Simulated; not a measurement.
# Ta2Ti: what a guessed cell relaxes into, part 2 of 2

The task: take a trial cell of Ta2Ti to zero force and stress.

DFT PBE, scalar-relativistic, plane waves, PAW. Earlier steps stand in the parts before.

## Step 4: Spin check on a coarse mesh

input.yaml reads:

```yaml
crystal:
  lattice:
    - [4.9175160685, 0.0, 0.0]
    - [-2.4587580343, 4.2586938389, 0.0]
    - [0.0, 0.0, 2.7394370296]
  atoms:
    - { symbol: Ti, position: [0.0, 0.0, 0.0], spin: 1.0 }
    - { symbol: Ta, position: [0.3333333333, 0.6666666667, 0.0] }
    - { symbol: Ta, position: [0.6666666667, 0.3333333333, 0.0] }
basis:
  ecutwfc: 420
kpoints:
  mp_grid: { grid: [6, 6, 6] }
hamiltonian:
  xc: pbe
scf:
  occupations: { method: gaussian, width: 0.1 }
  lower_state_search: "off"
output:
  forces: true
  stress: true
  eigenvalues: true
  populations: true
magnetization:
  spin_polarized: true
```

Launch:

```sh
> dft run input.yaml --threads 1 --pin off --max-ram 2560MiB --backend cpu --events-out ev --progress --plain --runs-dir out
```

Log (excerpt; [...] marks lines left out):

```text
[...]
SCF converged after 20 iterations
Magnetization: 0.2268 μB (19.1134 up, 18.8866 down)
Absolute magnetization: 0.2973 μB (∫|ρ↑−ρ↓|, with the PAW one-centre terms)
Spin contamination: 0.0215 ħ² per cell (⟨S²⟩ above its minimum at these occupations)
Per-site moments (μB) at R_I (Å): [(0.20808294817366518, 1.13001777471), (-0.00976609859471492, 1.13001777471), (-0.009766098594715054, 1.13001777471)]
[...]
        0.444741      -0.000000       0.000000
       -0.000000       0.444741       0.000000
        0.000000       0.000000      -0.205002
  P = ⅓ Tr σ = 0.2282 GPa (2.282 kbar)
--- Band table (eV; the first three rows and the last of 56) ---
[... band rows left out ...]
[...]
--- Löwdin populations: 3 sites ---
  site symbol       q [e]    m [muB]
     0     Ti     11.6532     0.2640
     1     Ta     13.0197    -0.0199
     2     Ta     13.0197    -0.0199
  spilling = 0.008087 (of n_electrons = 38.000000)
```

It took 11 s on 1 thread of Intel Xeon at 2.70GHz, shared host; peak memory 0.4 GiB.

Per atom:

```tsv
atom	moment in the atom's sphere (μB)	Löwdin electrons
Ti1	0.21	11.65
Ta2	-0.01	13.02
Ta3	-0.01	13.02
```

The Löwdin counts miss 0.31 of the 38 electrons, which the atomic orbitals do not span, so they are no charges.

The same cell is solved with trial moments on Ti. The largest site moment that stays is 0.21 μB and the cell's total 0.23 μB. The workflow keeps spin only above 0.25 μB on a site, so the next run goes without spin.

## Step 5: Relaxation on the finer mesh

The end of the coarse run is made exact in the group found at a tolerance of 0.06 Å and reduced to its primitive cell.

input.yaml reads:

```yaml
crystal:
  lattice:
    - [4.9175160685, 0.0, 0.0]
    - [-2.4587580343, 4.2586938389, 0.0]
    - [0.0, 0.0, 2.7394370296]
  atoms:
    - { symbol: Ti, position: [0.0, 0.0, 0.0] }
    - { symbol: Ta, position: [0.3333333333, 0.6666666667, 0.0] }
    - { symbol: Ta, position: [0.6666666667, 0.3333333333, 0.0] }
basis:
  ecutwfc: 420
kpoints:
  mp_grid: { grid: [12, 12, 16] }
hamiltonian:
  xc: pbe
scf:
  occupations: { method: gaussian, width: 0.1 }
output:
  forces: true
  stress: true
  eigenvalues: true
  write_density: true
  write_potential: true
  elf: true
  volumetric_format: npy
relax:
  adjacent_minimum: "off"
  f_tol: 0.01
  max_steps: 80
  cell: { stress_tol: 0.05 }
```

Launch:

```sh
> dft run input.yaml --threads 1 --pin off --max-ram 2560MiB --backend cpu --events-out ev --progress --plain --runs-dir out
```

Log:

```text
Warning: RAYON_NUM_THREADS=1 ignored (pool sized by the plan → 1); use --threads N
[... 9 set-up lines as earlier in the session ...]
Crystal: 3 atoms, lattice volume = 57.370 Å³
Basis set: ecut = 420 eV, 1119 PW (Γ), exchange–correlation on 72×72×40 points (8 copies of the dense FFT grid, shifted against one another)
Bands: 23, of which v1, the nominal top of the filled ones, is band 19 counted from 1 (18 counted from 0)
[... 1 set-up line as earlier in the session ...]
Space group: P6/mmm (ITA 191), of the structure as read, at distance tolerance 3.9e-5 Å
k-points: 171 of 2304
[... 8 set-up lines as earlier in the session ...]
SCF iter   1: F=—  HF=-22362.555732 eV  |F-HF|=—  |Δ(HF+E_count)|=         —  Δρ=1.15e-2  dr2=1.37e-1  ethr=1.77e-3  ⟨swp⟩=4.1  Hψ=16391  notcnv=0
preconditioner: auto → none  [metal: Δε(μ)=0.004 eV  Ē_g=3.412 eV  σ=0.100 eV  W_gap=0.02  n_scr=8 (ndim 8)  ℏωp=18.3 eV  f_vac=0.000  D(μ)=3.01/eV (n_scr^D=32)  sad-step TF]
SCF iter   2: F=—  HF=-22362.549840 eV  |F-HF|=—  |Δ(HF+E_count)|=   5.89e-3  Δρ=8.15e-3  dr2=7.97e-2  ethr=3.62e-4  ⟨swp⟩=1.0  Hψ=5302  notcnv=0
SCF iter   3: F=—  HF=-22362.543806 eV  |F-HF|=—  |Δ(HF+E_count)|=   6.03e-3  Δρ=1.38e-3  dr2=6.30e-4  ethr=2.10e-4  ⟨swp⟩=2.0  Hψ=4956  notcnv=0
SCF iter   4: F=—  HF=-22362.543671 eV  |F-HF|=—  |Δ(HF+E_count)|=   1.35e-4  Δρ=3.79e-4  dr2=5.23e-5  ethr=1.66e-6  ⟨swp⟩=2.0  Hψ=5911  notcnv=0
SCF iter   5: F=—  HF=-22362.543659 eV  |F-HF|=—  |Δ(HF+E_count)|=   1.19e-5  Δρ=9.82e-5  dr2=3.87e-6  ethr=1.38e-7  ⟨swp⟩=2.2  Hψ=5534  notcnv=0  defer=22
SCF iter   6: F=—  HF=-22362.543659 eV  |F-HF|=—  |Δ(HF+E_count)|=   7.34e-7  Δρ=1.54e-5  dr2=1.86e-7  ethr=1.02e-8  ⟨swp⟩=2.3  Hψ=5660  notcnv=0  defer=22
SCF iter   7: F=-22362.543659 eV  HF=-22362.543659 eV  |F-HF|=1.80e-9  |Δ(HF+E_count)|=   3.15e-9  Δρ=2.20e-6  dr2=2.88e-9  ethr=2.63e-10  ⟨swp⟩=8.4  Hψ=22928  notcnv=0
the search or the solves at the SCF's close seem to have found levels that the self-consistency loop had missed (the run counts 2). By its estimate they hold under 1e-12 electrons; where the run keeps them, the occupations were computed again with them
SCF 1 converged in 7 iterations: F = -22362.543659 eV  dr2 = 2.88e-9
relax step   1: F+E_penalty+E_count = -22362.54365873 eV  Δ(F+E_penalty+E_count) = +0.000e0 eV  max|allowed force component| = 2.621e-17 eV/Å  Δτ_max = 0.0000 Å  P = -0.365 GPa  Ω = 57.370 Å³  (7 SCF iters, dr2 threshold 1.00e-7 eV, accepted)
Crystal: 3 atoms, lattice volume = 56.983 Å³
[... 2 set-up lines as earlier in the session ...]
iter 1 solved again at ethr=2.52e-5 eV; its pass at ethr=3.10e-3 eV (dr2=9.59e-3 eV) is discarded
SCF iter   1: F=—  HF=-22362.543908 eV  |F-HF|=—  |Δ(HF+E_count)|=         —  Δρ=3.62e-3  dr2=9.79e-3  ethr=2.52e-5  ⟨swp⟩=1.3  Hψ=22273  notcnv=0
preconditioner: auto → Kerker (q_TF=auto, 2.550 Å⁻¹)  [metal: Δε(μ)=0.024 eV  Ē_g=3.396 eV  σ=0.100 eV  W_gap=0.13  n_scr=14 (ndim 8)  ℏωp=18.4 eV  f_vac=0.000  D(μ)=3.33/eV (n_scr^D=32)]
SCF iter   2: F=—  HF=-22362.541981 eV  |F-HF|=—  |Δ(HF+E_count)|=   1.93e-3  Δρ=1.92e-3  dr2=2.69e-3  ethr=2.52e-5  ⟨swp⟩=1.0  Hψ=3936  notcnv=0
SCF iter   3: F=—  HF=-22362.541171 eV  |F-HF|=—  |Δ(HF+E_count)|=   8.10e-4  Δρ=3.17e-4  dr2=7.32e-5  ethr=7.09e-6  ⟨swp⟩=2.2  Hψ=5539  notcnv=0
SCF iter   4: F=—  HF=-22362.541141 eV  |F-HF|=—  |Δ(HF+E_count)|=   3.00e-5  Δρ=6.88e-5  dr2=2.03e-6  ethr=1.93e-7  ⟨swp⟩=2.1  Hψ=4839  notcnv=0
iter 5 did not close the SCF: its close was put off for the readings that it lacked (scf_convergence_deferred on its scf_iter line)
SCF iter   5: F=-22362.541140 eV  HF=-22362.541140 eV  |F-HF|=3.51e-8  |Δ(HF+E_count)|=   4.29e-7  Δρ=1.81e-5  dr2=1.66e-7  ethr=5.34e-9  ⟨swp⟩=2.3  Hψ=6543  notcnv=0
SCF iter   6: F=-22362.541140 eV  HF=-22362.541140 eV  |F-HF|=3.57e-10  |Δ(HF+E_count)|=   7.25e-9  Δρ=2.81e-6  dr2=3.91e-9  ethr=4.37e-10  ⟨swp⟩=6.5  Hψ=24761  notcnv=0
the search or the solves at the SCF's close seem to have found levels that the self-consistency loop had missed (the run counts 1). By its estimate they hold under 1e-12 electrons; where the run keeps them, the occupations were computed again with them
SCF 2 converged in 6 iterations: F = -22362.541140 eV  dr2 = 3.91e-9
relax step   2: F+E_penalty+E_count = -22362.54114037 eV  Δ(F+E_penalty+E_count) = +2.518e-3 eV  max|allowed force component| = 1.850e-17 eV/Å  Δτ_max = 0.0000 Å  P = +0.548 GPa  Ω = 56.983 Å³  energy of the carried Pulay correction = +8.734e-5 eV  (6 SCF iters, dr2 threshold 3.00e-7 eV, rejected (line search))
Crystal: 3 atoms, lattice volume = 57.226 Å³
iter 1 solved again at ethr=8.84e-6 eV; its pass at ethr=3.10e-3 eV (dr2=3.36e-3 eV) is discarded
SCF iter   1: F=—  HF=-22362.548540 eV  |F-HF|=—  |Δ(HF+E_count)|=         —  Δρ=2.11e-3  dr2=3.42e-3  ethr=8.84e-6  ⟨swp⟩=1.7  Hψ=22119  notcnv=0
preconditioner: auto → none  [metal: Δε(μ)=0.011 eV  Ē_g=3.379 eV  σ=0.100 eV  W_gap=0.06  n_scr=8 (ndim 8)  ℏωp=18.4 eV  f_vac=0.000  D(μ)=3.49/eV (n_scr^D=32)]
SCF iter   2: F=—  HF=-22362.547613 eV  |F-HF|=—  |Δ(HF+E_count)|=   9.27e-4  Δρ=5.05e-4  dr2=9.64e-5  ethr=8.84e-6  ⟨swp⟩=2.2  Hψ=5488  notcnv=0
SCF iter   3: F=—  HF=-22362.547600 eV  |F-HF|=—  |Δ(HF+E_count)|=   1.30e-5  Δρ=2.25e-4  dr2=8.77e-6  ethr=2.54e-7  ⟨swp⟩=2.0  Hψ=4798  notcnv=0
SCF iter   4: F=—  HF=-22362.547607 eV  |F-HF|=—  |Δ(HF+E_count)|=   6.38e-6  Δρ=6.07e-5  dr2=8.06e-7  ethr=2.31e-8  ⟨swp⟩=2.3  Hψ=5627  notcnv=0
SCF iter   5: F=—  HF=-22362.547606 eV  |F-HF|=—  |Δ(HF+E_count)|=   1.33e-7  Δρ=6.12e-6  dr2=1.01e-8  ethr=2.12e-9  ⟨swp⟩=2.0  Hψ=4967  notcnv=0
SCF iter   6: F=—  HF=-22362.547606 eV  |F-HF|=—  |Δ(HF+E_count)|=   5.07e-9  Δρ=1.09e-6  dr2=8.78e-10  ethr=2.65e-11  ⟨swp⟩=2.1  Hψ=6376  notcnv=0
SCF iter   7: F=-22362.547606 eV  HF=-22362.547606 eV  |F-HF|=3.64e-12  |Δ(HF+E_count)|=  2.73e-10  Δρ=1.31e-7  dr2=6.24e-12  ethr=1.00e-12  ⟨swp⟩=4.8  Hψ=21680  notcnv=0
the search or the solves at the SCF's close seem to have found levels that the self-consistency loop had missed (the run counts 1). By its estimate they hold under 1e-12 electrons; where the run keeps them, the occupations were computed again with them
SCF 3 converged in 7 iterations: F = -22362.547606 eV  dr2 = 6.24e-12
relax step   3: F+E_penalty+E_count = -22362.54760640 eV  Δ(F+E_penalty+E_count) = -3.948e-3 eV  max|allowed force component| = 7.401e-17 eV/Å  Δτ_max = 0.0000 Å  P = -0.057 GPa  Ω = 57.226 Å³  energy of the carried Pulay correction = +3.200e-5 eV  (7 SCF iters, accepted)
Crystal: 3 atoms, lattice volume = 57.197 Å³
iter 1 solved again at ethr=6.65e-10 eV; its pass at ethr=3.10e-3 eV (dr2=2.53e-7 eV) is discarded
SCF iter   1: F=—  HF=-22362.547630 eV  |F-HF|=—  |Δ(HF+E_count)|=         —  Δρ=1.97e-5  dr2=2.68e-7  ethr=6.65e-10  ⟨swp⟩=3.0  Hψ=23263  notcnv=0
preconditioner: auto → none  [metal: Δε(μ)=0.007 eV  Ē_g=3.383 eV  σ=0.100 eV  W_gap=0.04  n_scr=8 (ndim 8)  ℏωp=18.4 eV  f_vac=0.000  D(μ)=3.42/eV (n_scr^D=32)]
iter 2 did not close the SCF: its close was put off for the readings that it lacked (scf_convergence_deferred on its scf_iter line)
SCF iter   2: F=-22362.547618 eV  HF=-22362.547618 eV  |F-HF|=9.19e-9  |Δ(HF+E_count)|=   1.18e-5  Δρ=7.84e-6  dr2=1.53e-8  ethr=6.65e-10  ⟨swp⟩=1.6  Hψ=4112  notcnv=0
iter 3 did not close the SCF: its close was put off for the readings that it lacked (scf_convergence_deferred on its scf_iter line)
SCF iter   3: F=-22362.547618 eV  HF=-22362.547618 eV  |F-HF|=7.57e-10  |Δ(HF+E_count)|=   1.25e-8  Δρ=2.51e-6  dr2=3.06e-9  ethr=4.01e-11  ⟨swp⟩=2.1  Hψ=5349  notcnv=0
iter 4 did not close the SCF: its close was put off for the readings that it lacked (scf_convergence_deferred on its scf_iter line)
SCF iter   4: F=-22362.547618 eV  HF=-22362.547618 eV  |F-HF|=2.18e-11  |Δ(HF+E_count)|=   1.14e-9  Δρ=4.39e-7  dr2=8.57e-11  ethr=8.04e-12  ⟨swp⟩=2.1  Hψ=4816  notcnv=0
iter 5 did not close the SCF: its close was put off for the readings that it lacked (scf_convergence_deferred on its scf_iter line)
SCF iter   5: F=-22362.547618 eV  HF=-22362.547618 eV  |F-HF|=3.64e-12  |Δ(HF+E_count)|=  2.18e-11  Δρ=8.63e-8  dr2=2.72e-12  ethr=1.00e-12  ⟨swp⟩=1.0  Hψ=3936  notcnv=0
SCF iter   6: F=-22362.547618 eV  HF=-22362.547618 eV  |F-HF|=3.64e-12  |Δ(HF+E_count)|=  3.64e-12  Δρ=1.60e-8  dr2=1.32e-13  ethr=1.00e-12  ⟨swp⟩=3.9  Hψ=15077  notcnv=0
SCF 4 converged in 6 iterations: F = -22362.547618 eV  dr2 = 1.32e-13
relax step   4: F+E_penalty+E_count = -22362.54761769 eV  Δ(F+E_penalty+E_count) = -1.130e-5 eV  max|allowed force component| = 5.397e-17 eV/Å  Δτ_max = 0.0000 Å  P = +0.013 GPa  Ω = 57.197 Å³  energy of the carried Pulay correction = +3.884e-5 eV  (6 SCF iters, accepted)
Initial wavefunctions: pseudopotential atomic-orbital guess (no wavefunctions were taken with the density)
iter 1 solved again at ethr=2.85e-8 eV; its pass at ethr=3.10e-3 eV (dr2=1.08e-5 eV) is discarded
SCF iter   1: F=—  HF=-22362.547575 eV  |F-HF|=—  |Δ(HF+E_count)|=         —  Δρ=1.21e-4  dr2=1.77e-7  ethr=2.85e-8  ⟨swp⟩=3.8  Hψ=27247  notcnv=0
SCF iter   2: F=—  HF=-22362.547579 eV  |F-HF|=—  |Δ(HF+E_count)|=   4.03e-6  Δρ=6.03e-5  dr2=4.41e-8  ethr=4.66e-10  ⟨swp⟩=1.5  Hψ=4440  notcnv=0
SCF iter   3: F=—  HF=-22362.547584 eV  |F-HF|=—  |Δ(HF+E_count)|=   5.18e-6  Δρ=9.23e-7  dr2=1.00e-9  ethr=1.16e-10  ⟨swp⟩=1.0  Hψ=3933  notcnv=0
iter 4 did not close the SCF: its close was put off for the readings that it lacked (scf_convergence_deferred on its scf_iter line)
SCF iter   4: F=-22362.547584 eV  HF=-22362.547584 eV  |F-HF|=1.09e-11  |Δ(HF+E_count)|=  9.46e-11  Δρ=1.66e-7  dr2=5.41e-12  ethr=2.63e-12  ⟨swp⟩=2.1  Hψ=4666  notcnv=0
iter 5 did not close the SCF: its close was put off for the readings that it lacked (scf_convergence_deferred on its scf_iter line)
SCF iter   5: F=-22362.547584 eV  HF=-22362.547584 eV  |F-HF|=3.64e-12  |Δ(HF+E_count)|=  1.46e-11  Δρ=4.09e-8  dr2=3.53e-13  ethr=1.00e-12  ⟨swp⟩=1.0  Hψ=3933  notcnv=0
iter 6 did not close the SCF: its close was put off for the readings that it lacked (scf_convergence_deferred on its scf_iter line)
SCF iter   6: F=-22362.547584 eV  HF=-22362.547584 eV  |F-HF|=1.09e-11  |Δ(HF+E_count)|=  3.64e-12  Δρ=9.46e-9  dr2=8.72e-14  ethr=1.00e-12  ⟨swp⟩=1.0  Hψ=3933  notcnv=0
iter 7 did not close the SCF: its close was put off for the readings that it lacked (scf_convergence_deferred on its scf_iter line)
SCF iter   7: F=-22362.547584 eV  HF=-22362.547584 eV  |F-HF|=1.09e-11  |Δ(HF+E_count)|=  7.28e-12  Δρ=1.70e-9  dr2=1.49e-15  ethr=1.00e-12  ⟨swp⟩=1.0  Hψ=3933  notcnv=0
SCF iter   8: F=-22362.547584 eV  HF=-22362.547584 eV  |F-HF|=3.64e-12  |Δ(HF+E_count)|=  7.28e-12  Δρ=4.67e-10  dr2=1.45e-16  ethr=1.00e-12  ⟨swp⟩=2.3  Hψ=10320  notcnv=0
SCF 5 converged in 8 iterations: F = -22362.547584 eV  dr2 = 1.45e-16
relax step   5: F+E_penalty+E_count = -22362.54758380 eV  Δ(F+E_penalty+E_count) = +3.389e-5 eV  max|allowed force component| = 5.551e-17 eV/Å  Δτ_max = 0.0000 Å  P = +0.013 GPa  Ω = 57.197 Å³  stress off target by 1.66e-2 GPa  SCF on the basis re-selected at this cell (its energy is not comparable with the rows above)  (8 SCF iters)
basis re-selected at this cell: Δ(F+E_penalty+E_count) = +3.389e-5 eV, ΔP = -0.000 GPa vs the last step (what re-selecting the basis moved, of the pressure what is left beyond the Pulay correction that the steps carried, after the strain that the cell walked since its last selection, with what the two solves' SCF thresholds leave and, on support functions, any second-order correction that the steps lacked; it is no measure of the basis error at this ecutwfc). This SCF's stress stands 1.66e-2 GPa from its target on what of the cell is left free (relax.cell.stress_tol is 5.00e-2 GPa) and its largest allowed force component is 5.55e-17 eV/Å (relax.f_tol is 1.00e-2 eV/Å): within both
SCF converged after 8 iterations
Free energy (F): -22362.547584 eV
Harris-Foulkes:  -22362.547584 eV  (|F-HF|=3.64e-12)
Internal energy: -22362.530469 eV  (E = F + TS)
E sigma→0 (E₀):  -22362.539026 eV
Entropy (-TS):   -0.017115 eV (-5.705 meV/atom)
Fermi energy:    15.821594 eV
--- Per-component energies (eV) ---
  E_band       = -418.083221
  E_kinetic    = 1002.606609
  E_local      = -2101.647890  (includes V_loc(G=0)·N_el)
  E_nonlocal   = 39.426270
  E_hartree    = 783.297466
  E_xc         = -532.887926
  E_vxc        = -528.079474  (∫ρ·V_xc dr)
  E_paw        = -17841.100652  (= ΣΔE_a)
  E_vpaw       = -396.984076  (= ΣTr[D̂ρ^β])
  E_aug_tail   = 0.000409  (compensation charges beyond the density's cutoff)
  E_ewald      = -3712.224754
  E_smearing   = -0.017115  (= −TS)
  E_closure    = 0.000000  (closes the sum)
  Σ components = -22362.547584   (vs F -22362.547584, Δ=0.00e0)
--- Forces (eV/Å), atoms counted from 1 ---
  atom   1  Ti     0.00000000    -0.00000000     0.00000000
  atom   2  Ta     0.00000000     0.00000000     0.00000000
  atom   3  Ta    -0.00000000    -0.00000000     0.00000000
  max |Σ_I F_I| component: 9.25e-18 eV/Å
--- Stress (GPa, compression-positive) ---
        0.016613      -0.000000       0.000000
       -0.000000       0.016613       0.000000
        0.000000       0.000000       0.004380
  P = ⅓ Tr σ = 0.0125 GPa (0.125 kbar)
--- Band table (eV; the first three rows and the last of 171) ---
  k-point 0: bands = ["-51.7268", "-51.6448", "-40.8901", "-18.5428", "-18.5428", "-18.0694", "-18.0694", "-17.6643", "-17.5558", "-17.0692", "-17.0692", "-16.8435", "8.5508", "13.1664", "13.6737", "14.3333", "14.3333", "14.9028", "14.9028", "14.9881", "16.5188", "16.5188", "18.2333"]
  k-point 1: bands = ["-51.7232", "-51.6413", "-40.8869", "-18.5369", "-18.5369", "-18.0644", "-18.0644", "-17.7157", "-17.6043", "-17.0666", "-17.0666", "-16.8680", "8.6661", "13.2969", "13.9087", "14.3443", "14.3443", "14.8851", "14.8851", "15.1202", "16.5411", "16.5411", "18.1275"]
  k-point 2: bands = ["-51.7131", "-51.6315", "-40.8776", "-18.5202", "-18.5202", "-18.0504", "-18.0504", "-17.8601", "-17.7406", "-17.0591", "-17.0591", "-16.9372", "8.9942", "13.6648", "14.3714", "14.3714", "14.6010", "14.8161", "14.8161", "15.5217", "16.6056", "16.6056", "17.8445"]
  k-point 170: bands = ["-51.5933", "-51.5933", "-40.8051", "-18.8213", "-18.8213", "-18.4501", "-18.1731", "-18.1731", "-17.7797", "-17.4703", "-17.0354", "-17.0354", "12.2555", "12.9517", "12.9517", "14.0143", "14.0143", "14.0855", "17.2895", "17.2895", "17.4425", "17.7864", "17.7864"]
--- Relaxed structure (4 steps of the walk, 3 accepted, 1 SCFs on fresh bases) ---
  F+E_penalty+E_count = -22362.54758380 eV   max|allowed force component| = 5.551e-17 eV/Å   (the final SCF, on the basis selected at the relaxed cell)
  cell:  # Å, volume = 57.1975 Å³
    - [4.928188917779508, 2.893021362008285e-11, 0.0]
    - [-2.464094458914808, 4.267936797431529, 0.0]
    - [0.0, 0.0, 2.7193913068226645]
  atoms:
    - { symbol: Ti, position: [4.668705124594606e-36, 8.793456215547522e-36, 0.0] }
    - { symbol: Ta, position: [0.3333333333333333, 0.6666666666666666, 0.0] }
    - { symbol: Ta, position: [0.6666666666666666, 0.3333333333333333, 0.0] }
```

It took 68 s on 1 thread of Intel Xeon at 2.70GHz, shared host; peak memory 0.53 GiB.

Step by step:

```
step  energy from step 1 (eV/cell)  largest force component (eV/Å)  pressure (GPa)  volume (Å³)
   1                        0.0000                          0.0000           -0.37        57.37
   2                        0.0025                          0.0000            0.55        56.98
   3                       -0.0039                          0.0000           -0.06        57.23
   4                       -0.0040                          0.0000            0.01        57.20
   5                       -0.0039                          0.0000            0.01        57.20
```

Step 1 is the start. Step 5 repeats the geometry before it on a plane-wave basis chosen anew for that cell, so its energy need not be comparable with the rows above. Step 2 was tried and not accepted.

|  | before | after | change |
| --- | --- | --- | --- |
| a (Å) | 4.918 | 4.928 | +0.2 % |
| b (Å) | 4.918 | 4.928 | +0.2 % |
| c (Å) | 2.739 | 2.719 | -0.7 % |
| volume (Å³/atom) | 19.12 | 19.07 | -0.3 % |
| shortest distance (Å) | 2.739 | 2.719 | -0.7 % |
| space group (0.01 Å) | P6/mmm | P6/mmm | same |

The run keeps the 24 symmetry operations of the start, so it could not have lowered the symmetry.

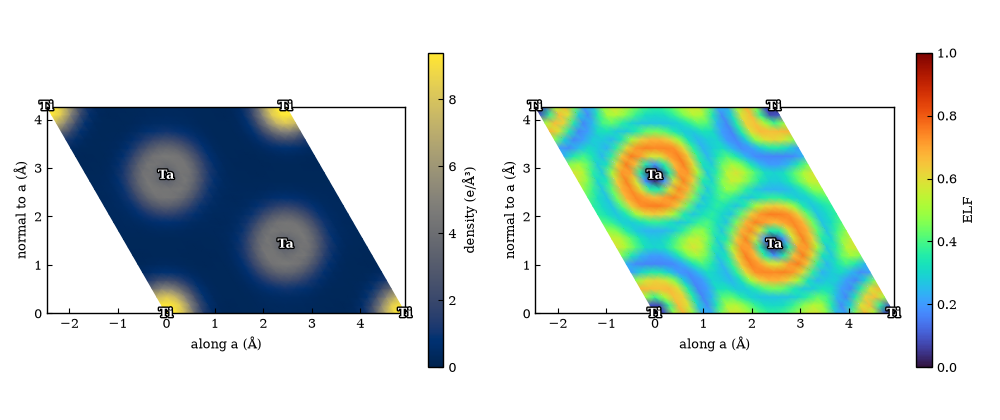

Density (left) and ELF (right) in a lattice plane of the grid's cell (edges 4.93 and 4.93 Å, at 0.000 of the third edge), which holds Ti and Ta. Only atoms in the plane are labelled. Both are smooth fields of the valence electrons: close to the nuclei they are not physical.

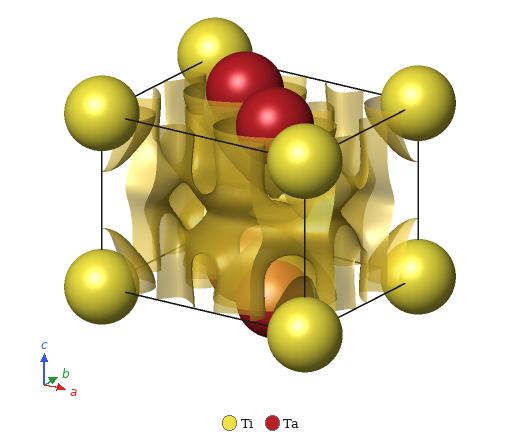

Surface of ELF = 0.40, drawn in one cell.

Maxima of ELF outside the ion cores: 0.59 between the atoms, 1.6 Å from Ti; 0.46 on the Ta–Ta line, 1.4 Å from Ta.

## Step 6: Variant: mixing.algorithm anderson, mixing.beta 0.7, mixing.ndim 16

input.yaml reads:

```yaml
crystal:
  lattice:
    - [4.9281889178, 0.0, 0.0]
    - [-2.4640944589, 4.2679367974, 0.0]
    - [0.0, 0.0, 2.7193913068]
  atoms:
    - { symbol: Ti, position: [0.0, 0.0, 0.0] }
    - { symbol: Ta, position: [0.3333333333, 0.6666666667, 0.0] }
    - { symbol: Ta, position: [0.6666666667, 0.3333333333, 0.0] }
basis:
  ecutwfc: 420
kpoints:
  mp_grid: { grid: [12, 12, 16] }
hamiltonian:
  xc: pbe
scf:
  occupations: { method: gaussian, width: 0.1 }
  mixing: { algorithm: anderson, beta: 0.7, ndim: 16 }
output:
  forces: true
  eigenvalues: true
  stress: true
```

Launch:

```sh
> dft run input.yaml --threads 1 --pin off --max-ram 2560MiB --backend cpu --events-out ev --progress --plain --runs-dir out
```

Log (excerpt; [...] marks lines left out):

```text
Warning: RAYON_NUM_THREADS=1 ignored (pool sized by the plan → 1); use --threads N
[...]
[... 4 set-up lines as earlier in the session ...]
[...]
Crystal: 3 atoms, lattice volume = 57.197 Å³
[...]
Fermi energy:    15.821575 eV
[...]
--- Forces (eV/Å), atoms counted from 1 ---
  atom   1  Ti     0.00000000    -0.00000000     0.00000000
  atom   2  Ta     0.00000000     0.00000000     0.00000000
  atom   3  Ta     0.00000000    -0.00000000     0.00000000
[...]
--- Stress (GPa, compression-positive) ---
        0.016588      -0.000000       0.000000
       -0.000000       0.016588       0.000000
        0.000000       0.000000       0.004405
  P = ⅓ Tr σ = 0.0125 GPa (0.125 kbar)
--- Band table (eV; the first three rows and the last of 171) ---
[... band rows left out ...]
[...]
```

Run time: 11 s. Hardware: 1 thread of Intel Xeon at 2.70GHz, shared host; peak memory 0.49 GiB.

```tsv
run	ending	energy change	pressure (GPa)	gap (eV)	force (eV/Å)	cycles	time
step 5	converged	0	0.0	0.00	0.00	-	68 s
variant	converged	0.0 meV/atom	0.0	0.00	0.00	7	11 s
```

The changed mixing doesn't alter the result here (within 0.5 meV/atom).

## Step 7: Outcome

The summary covers parts 1 to 2. Changes of volume or cell count from the first structure of part 1.

| quantity | value |
| --- | --- |
| symmetry at the end (tolerance 0.05 Å) | space group P6/mmm (No. 191) |
| conventional cell | a = 4.928 Å, b = 4.928 Å, c = 2.719 Å, α = 90.00°, β = 90.00°, γ = 120.00° |
| volume | 19.07 Å³/atom |
| energy over the elements | +0.54 eV/atom |
| gap on the mesh | none (metal) |

**Reading.** The space group P6/mmm (No. 191) is kept, and the volume per atom grows by 7.9 % from the first guess. The formation energy is positive, so the separate elements lie lower. No finished test with a distortion of lower symmetry is shown, so the end may be a saddle point. The runs treat Ta without spin-orbit coupling. Other magnetic orders were not searched.
